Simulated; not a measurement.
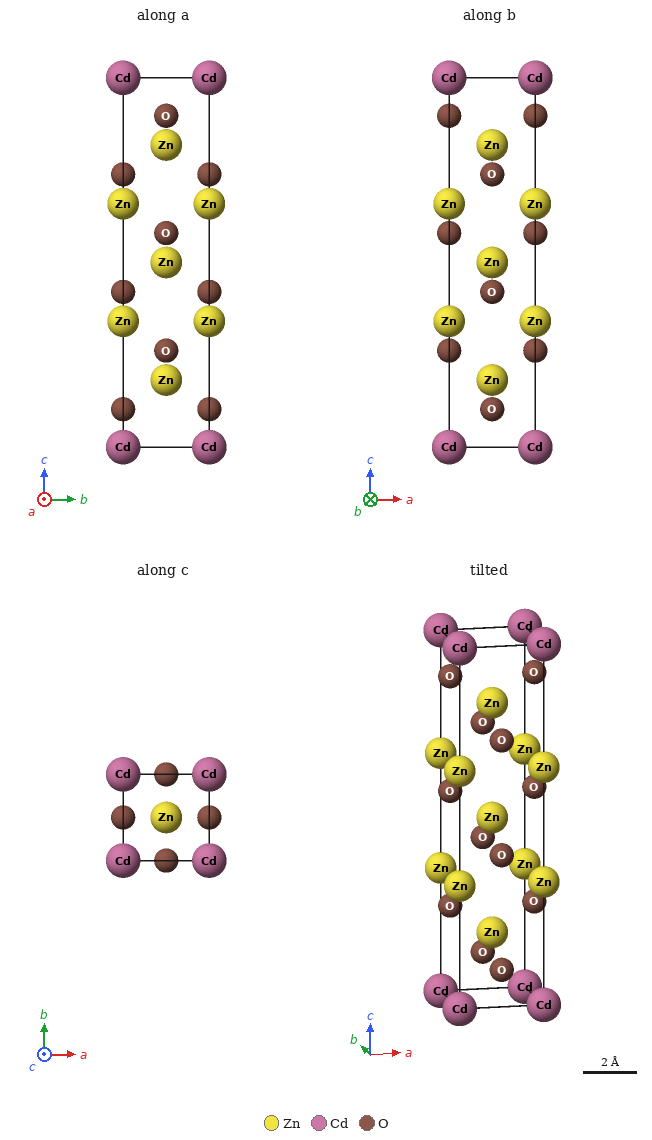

This spheres-only model is shown along the a axis, along the b axis, along the c axis and slightly off an axis. The box is the conventional unit cell; atoms on or close to its faces, edges and corners are drawn wherever they repeat.

Lattice parameters: a = 3.3129 Å, b = 3.3129 Å, c = 14.1938 Å, α = 90.000°, β = 90.000°, γ = 90.000°.

Q: Record the structure as a CIF with its space group and independent sites, with free fractional coordinates to two decimals.

A:
```cif
data_structure
_symmetry_space_group_name_H-M 'P -4 m 2'
_symmetry_Int_Tables_number 115
_cell_length_a 3.3129
_cell_length_b 3.3129
_cell_length_c 14.1938
_cell_angle_alpha 90.000
_cell_angle_beta 90.000
_cell_angle_gamma 90.000
_cell_volume 155.78
loop_
_atom_site_label
_atom_site_type_symbol
_atom_site_symmetry_multiplicity
_atom_site_Wyckoff_symbol
_atom_site_fract_x
_atom_site_fract_y
_atom_site_fract_z
_atom_site_occupancy
Zn1 Zn 2 e 0.00 0.00 0.66 1
Zn2 Zn 2 f 0.50 0.50 0.82 1
Zn3 Zn 1 c 0.50 0.50 0.50 1
Cd1 Cd 1 a 0.00 0.00 0.00 1
O1 O 2 g 0.50 0.00 0.74 1
O2 O 2 g 0.00 0.50 0.90 1
O3 O 2 g 0.50 0.00 0.42 1
```

The model was built from a structure type filled with these elements by a generator (whether the compound takes this form wasn't checked). Earlier steps of the study may have refined or changed the cell and positions. The program was used for an electronic-structure calculation on it.

Cost: the run behind this (12 atoms in its input, 2 SCF iterations) took 2.4 min of wall time on one thread of Intel Xeon at 2.5 GHz (Skylake/Cascade Lake), with a peak memory of 0.71 GiB. Command: `dft run input.yaml --threads 1 --pin off --max-ram 2560MiB --backend cpu --events-out ev --progress --plain --runs-dir out`. The host was shared with other jobs. The program was a development build.
